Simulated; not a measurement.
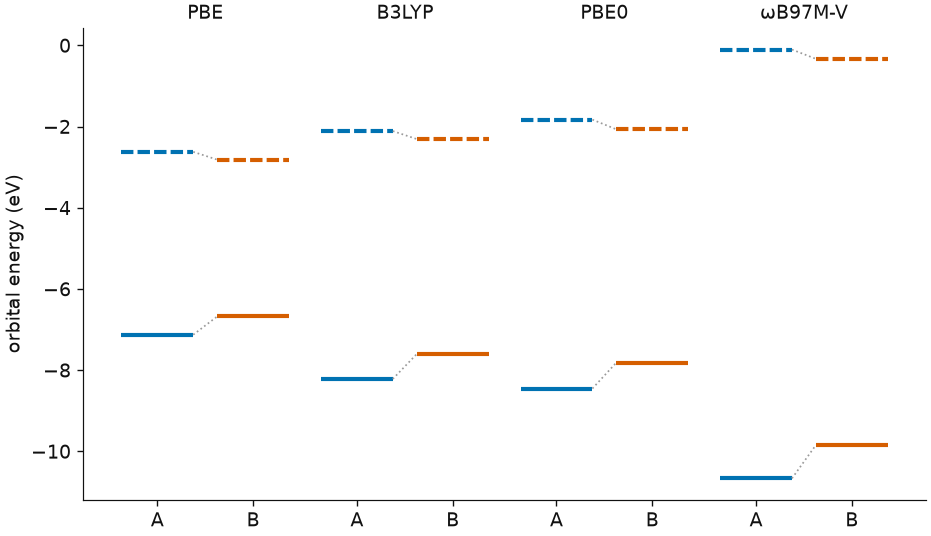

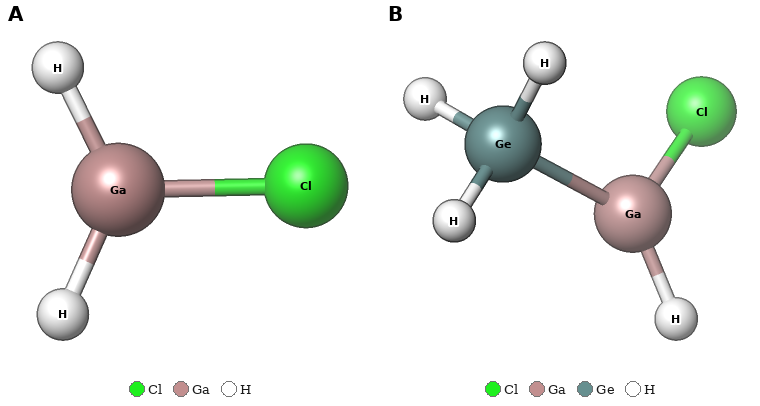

One change: A, GaH₂Cl (SMILES [Cl][GaH2]), becomes B, GaGeH₄Cl (SMILES [Cl][GaH][GeH3]). H on Ga is replaced by GeH₃. HOMO (solid) and LUMO (dashed) computed in def2-TZVPP at PBE0-D4/def2-TZVP geometries, both minima by their frequencies, gas phase.

What does the change do to HOMO and LUMO?

PBE: the HOMO rises by 0.45 eV, the LUMO falls by 0.19 eV, and the separation goes from 4.50 to 3.86 eV. B3LYP: the HOMO rises by 0.61 eV, the LUMO falls by 0.20 eV, and the separation goes from 6.10 to 5.29 eV. PBE0: the HOMO rises by 0.64 eV, the LUMO falls by 0.24 eV, and the separation goes from 6.62 to 5.75 eV. ωB97M-V: the HOMO rises by 0.82 eV, the LUMO falls by 0.23 eV, and the separation goes from 10.56 to 9.51 eV.

Do the functionals agree on the effect?

They agree on the direction for both levels; the HOMO shift lies between 0.45 and 0.82 eV and the LUMO shift between −0.24 and −0.19 eV, while the separations themselves differ by up to 6.1 eV between functionals.
